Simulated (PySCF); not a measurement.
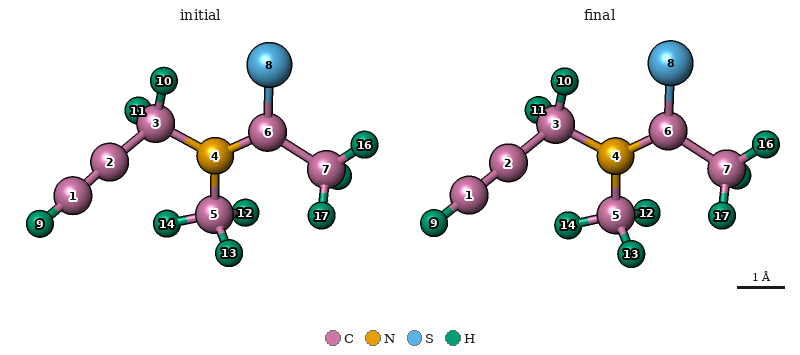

The structure of C₆H₉NS before (left) and after (right) a relaxation, at one scale.

A ball-and-stick model, seen at a tilt.

The start comes from GFN2-xTB.

Level of theory: PBE0-D3(BJ)/def2-SVP geometry optimisation, gas phase in PySCF 2.14.0, density-fitted response routines. 

Question: What changed between the two?

Answer: After 7 geometry steps the energy has fallen by 0.065 eV. Largest force component: 1.1 eV/Å at the start, 0.017 eV/Å at the end. The atom that moves furthest after the best rigid fit is an H atom (0.13 Å). By element the largest moves are H 0.13 Å, C 0.08 Å, S 0.05 Å, N 0.02 Å. Some distances before and after: C–H 1.049 → 1.074 Å, C–C 1.197 → 1.211 Å, C–N 1.341 → 1.354 Å, C–S 1.650 → 1.659 Å. Among the angles between lasting bonds that change: N–C–C 117.5° → 115.4°.

The PBE0-D3(BJ)/def2-SVP geometry optimisation behind this (17 atoms in its input) needed 2 min of wall time on one thread (processor not recorded).
